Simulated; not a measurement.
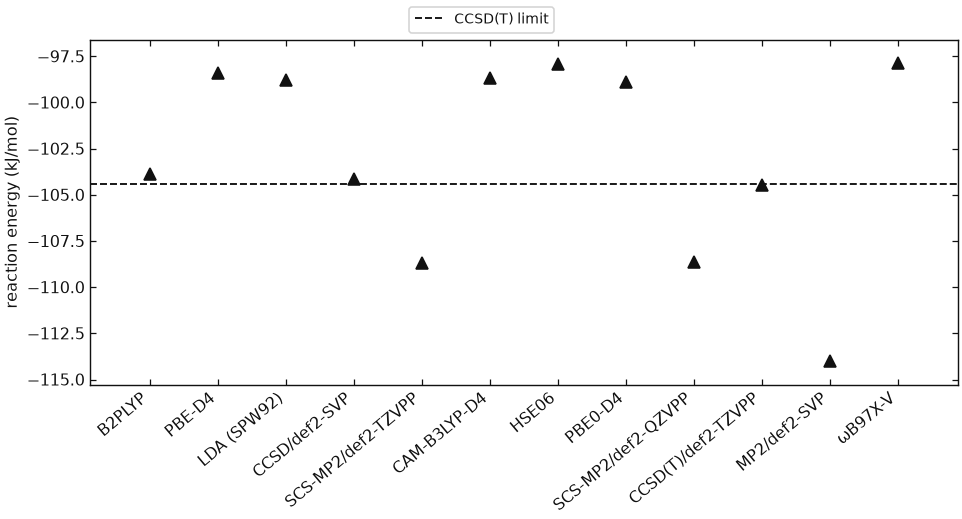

Electronic reaction energy of B₂NH₅ (BBN) + BH₃S₂ (SBS) → B₂H₄S₂ (BSBS) + BNH₄ (BN) (SMILES in brackets) at several levels (functionals in def2-TZVPP unless a basis is named), isolated molecules at PBE0-D4 triple-zeta geometries, minima by their frequencies, no zero-point or thermal terms. The line is frozen-core CCSD(T) at the basis limit (MP2 extrapolated from triple and quadruple zeta, plus CCSD(T) less MP2 in a smaller set). B2PLYP holds a correlation term that converges slowly with the basis, so part of the distance to the limit is basis error. No dispersion term is added to B2PLYP and HSE06. The distance of CCSD/def2-SVP, SCS-MP2/def2-TZVPP, SCS-MP2/def2-QZVPP, CCSD(T)/def2-TZVPP and MP2/def2-SVP to the limit includes basis error.

Which level comes closest to the line (CCSD(T) limit), and which misses most?

Answer. Closest CCSD(T)/def2-TZVPP (−104.5 kJ/mol), against −104.4 kJ/mol; farthest MP2/def2-SVP (−114.0 kJ/mol).

Give the values.

Answer.
| level | kJ/mol | less CCSD(T) limit |
| --- | --- | --- |
| B2PLYP | −103.9 | 0.6 |
| PBE-D4 | −98.4 | 6.0 |
| LDA (SPW92) | −98.8 | 5.7 |
| CCSD/def2-SVP | −104.2 | 0.3 |
| SCS-MP2/def2-TZVPP | −108.7 | −4.3 |
| CAM-B3LYP-D4 | −98.7 | 5.7 |
| HSE06 | −97.9 | 6.5 |
| PBE0-D4 | −98.9 | 5.5 |
| SCS-MP2/def2-QZVPP | −108.6 | −4.2 |
| CCSD(T)/def2-TZVPP | −104.5 | 0.0 |
| MP2/def2-SVP | −114.0 | −9.6 |
| ωB97X-V | −97.9 | 6.5 |
| CCSD(T) limit | −104.4 | 0.0 |

Caveats: one conformer of each flexible molecule.
